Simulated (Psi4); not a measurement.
**Li4H4 ((LiH)4 cube): DSD-PBEP86/def2-TZVP (density fitting for correlation)**

Aim: the vertical singlet–triplet gap of Li4H4 ((LiH)4 cube) at DSD-PBEP86/def2-TZVP (density fitting for correlation), from 2 runs. 

The calculation is run with Psi4 1.11.

## Step 1: The system as given

Li4H4: 8 atoms, total charge 0, spin state singlet. Geometry: a GFN1-xTB relaxation, a rough one for these elements and not checked as a minimum.

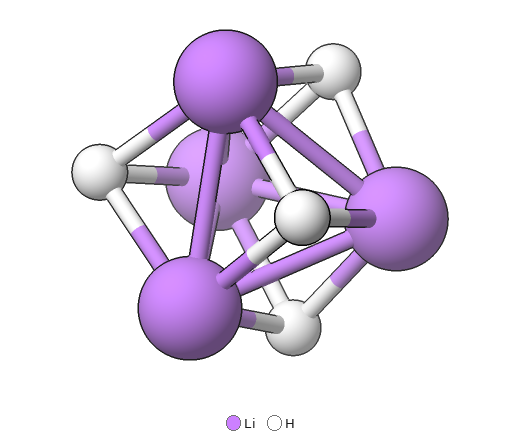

Viewed from a chosen angle; lithium purple, hydrogen white.

## Step 2: A single-point energy at DSD-PBEP86/def2-TZVP (density fitting for correlation)

File input.inp:

```
memory 1600 mb

molecule geom {
  Li     1.293290     0.325620     0.645200
  H      0.541010     1.489960    -0.553290
  Li    -0.996260     1.046320     0.327570
  H     -0.198880     0.067650     1.662670
  Li    -0.485230    -1.311870     0.491600
  H      1.125480    -1.185740    -0.374880
  Li     0.180880    -0.063960    -1.470610
  H     -1.460300    -0.367970    -0.728270
  symmetry c1
  no_reorient
  no_com
}

set basis def2-TZVP
set puream true
set e_convergence 1e-09
set d_convergence 1e-08
set scf_type pk
set dft_radial_points 99
set dft_spherical_points 590
set num_frozen_docc 0

E = energy("dsd-pbep86")
```

The run is started by

```sh
psi4 -n 1 input.inp input.out
```

input.out, cut to the lines that bear on the results:

```text
[...]
  Running in c1 symmetry.
[...]
  Nuclear repulsion =   25.384956694826897
[...]
  Multiplicity = 1
[...]
  Nalpha       = 8
  Nbeta        = 8
[...]
    Number of basis functions: 80
[...]
   @RKS iter   1:   -32.26110847606637   -5.48707e-01   2.60999e-03 ADIIS/DIIS
[...]
   @RKS iter   7:   -32.29514698222749   -5.29710e-11   7.69785e-09 DIIS
[...]
    Orbital Energies [Eh]
    ---------------------
    Doubly Occupied:
       1A     -2.242870     2A     -2.240611     3A     -2.240241
       4A     -2.239875     5A     -0.403344     6A     -0.315532
       7A     -0.314715     8A     -0.314321
[...]
  @RKS Final Energy:   -32.29514698222749
   => Energetics <=
    Nuclear Repulsion Energy =             25.3849566948268972
    One-Electron Energy =                 -92.8902392892779858
    Two-Electron Energy =                  37.7953849360743988
    DFT Exchange-Correlation Energy =      -2.5852493238507934
    Empirical Dispersion Energy =           0.0000000000000000
    VV10 Nonlocal Energy =                  0.0000000000000000
    Total Energy =                        -32.2951469822274859
[...]
 Multipole Moments:
 ------------------------------------------------------------------------------------
     Multipole            Electronic (a.u.)      Nuclear  (a.u.)        Total (a.u.)
 ------------------------------------------------------------------------------------
 L = 1.  Multiply by 2.5417464519 to convert [e a0] to [Debye]
 Dipole X            :          0.0105015           -0.0276845           -0.0171829
 Dipole Y            :          0.0052609           -0.0146832           -0.0094223
 Dipole Z            :          0.0095070           -0.0236027           -0.0140956
 Magnitude           :                                                    0.0241396
[...]
```

It took 9.9 s on 1 thread of Intel Xeon Platinum 8124M at 3.00GHz (Skylake/Cascade Lake), shared host; peak memory 1.1 GiB.

## Step 3: The triplet, same level

File input.inp:

```
memory 1600 mb

molecule {
  0 3
  Li
  H 1 R2
  Li 2 R3 1 A3
  H 1 R4 2 A4 3 D4
  Li 4 R5 1 A5 2 D5
  H 1 R6 4 A6 5 D6
  Li 6 R7 1 A7 4 D7
  H 5 R8 4 A8 1 D8

  R2 = 1.832482
  R3 = 1.826453
  A3 = 82.86368
  R4 = 1.824381
  A4 = 96.82453
  D4 = -7.42578
  R5 = 1.832069
  A5 = 82.98211
  D5 = 90.62417
  R6 = 1.831101
  A6 = 96.83577
  D6 = -7.3411
  R7 = 1.830651
  A7 = 82.81659
  D7 = 90.77433
  R8 = 1.824772
  A8 = 96.96915
  D8 = -90.34317
  symmetry c1
  no_reorient
  no_com
}

set basis def2-TZVP
set reference uks
set puream true
set e_convergence 1e-09
set d_convergence 1e-08
set scf_type pk
set dft_radial_points 99
set dft_spherical_points 590
set num_frozen_docc 0
set maxiter 200

e_tot, wfn = energy('dsd-pbep86', return_wfn=True)
```

The run is started by

```sh
psi4 -n 1 input.inp input.out
```

input.out, cut to the lines that bear on the results:

```text
[...]
  Running in c1 symmetry.
[...]
  Nuclear repulsion =   25.384956521819714
[...]
  Multiplicity = 3
[...]
  Nalpha       = 9
  Nbeta        = 7
[...]
    Number of basis functions: 80
[...]
   @UKS iter   1:   -32.05280311894138   -3.40402e-01   2.24388e-03 ADIIS/DIIS
[...]
   @UKS iter  25:   -32.09994231606701   -5.01927e-11   8.32747e-09 DIIS
[...]
   @S^2 Observed:                2.003304807E+00
[...]
    Orbital Energies [Eh]
    ---------------------
    Alpha Occupied:
       1A     -2.307483     2A     -2.305161     3A     -2.304301
       4A     -2.282203     5A     -0.615818     6A     -0.425237
       7A     -0.359431     8A     -0.358882     9A     -0.114188
    Alpha Virtual:
      10A     -0.012688    11A     -0.012419    12A      0.010293
      13A      0.042045    14A      0.042211    15A      0.100928
      16A      0.101279    17A      0.102609    18A      0.118231
      19A      0.128121    20A      0.142427    21A      0.142821
      22A      0.148565    23A      0.148731    24A      0.150590
      25A      0.190471    26A      0.232562    27A      0.232902
[...]
  @UKS Final Energy:   -32.09994231606701
   => Energetics <=
    Nuclear Repulsion Energy =             25.3849565218197135
    One-Electron Energy =                 -91.7543392285231221
    Two-Electron Energy =                  36.8161479238454632
    DFT Exchange-Correlation Energy =      -2.5467075332090712
    Empirical Dispersion Energy =           0.0000000000000000
    VV10 Nonlocal Energy =                  0.0000000000000000
    Total Energy =                        -32.0999423160670148
[...]
 Multipole Moments:
 ------------------------------------------------------------------------------------
     Multipole            Electronic (a.u.)      Nuclear  (a.u.)        Total (a.u.)
 ------------------------------------------------------------------------------------
 L = 1.  Multiply by 2.5417464519 to convert [e a0] to [Debye]
 Dipole X            :         -0.3594464            0.0150694           -0.3443770
 Dipole Y            :          0.3673654            0.0088471            0.3762125
 Dipole Z            :          0.3616636           -0.0086616            0.3530021
 Magnitude           :                                                    0.6202756
[...]
```

Run time: 30 s. Hardware: 1 thread of Intel Xeon Platinum 8124M at 3.00GHz (Skylake/Cascade Lake), shared host; peak memory 1.1 GiB.

## Step 4: Outcome

At DSD-PBEP86/def2-TZVP (density fitting for correlation):

| quantity | value |
| --- | --- |
| singlet: total energy | -32.41554 Eh |
| singlet: HOMO energy (SCF part's orbitals) | -8.55 eV |
| singlet: LUMO energy (SCF part's orbitals) | 0.68 eV |
| singlet: HOMO–LUMO gap (SCF part's orbitals) | 9.24 eV |
| triplet: total energy | -32.21286 Eh |
| triplet: HOMO energy (SCF part's orbitals) (highest over α and β) | -3.11 eV |
| triplet: ⟨S²⟩ | 2.003 |
| vertical energy of the triplet above the singlet | 5.515 eV |

**Reading.** At this shape the triplet lies 5.52 eV (532 kJ/mol) above the singlet.
